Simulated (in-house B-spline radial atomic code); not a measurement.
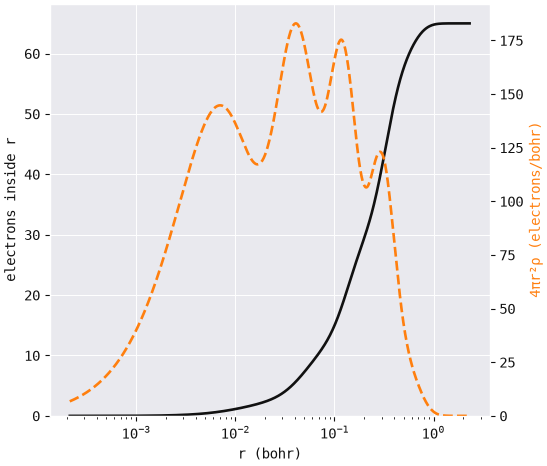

The neptunium ion Np²⁸⁺ in the configuration [Kr] 4d10 4f14 5s2 5p3 (high spin). Method: scalar-relativistic (spin-free one-electron X2C) TPSS, spin-polarised, spherical fractional occupations, Fermi nucleus, basis-set limit; computed with an in-house B-spline radial code. Radial functions and radii carry no picture-change correction.

The plot shows the number of electrons inside radius r (solid) and the radial density 4πr²ρ (dashed).

### What does the plot show?

The count levels off at 65 electrons. Half of them lie within 0.228 bohr, 90 % within 0.522 bohr and 99 % within 0.872 bohr. The radial density has minima at 0.017, 0.073 and 0.21 bohr, where the count stands at 2.0, 10.9 and 30.4; these part the shells that the density resolves.

The calculation behind this needed 0.44 s of wall time on one thread (processor not recorded).
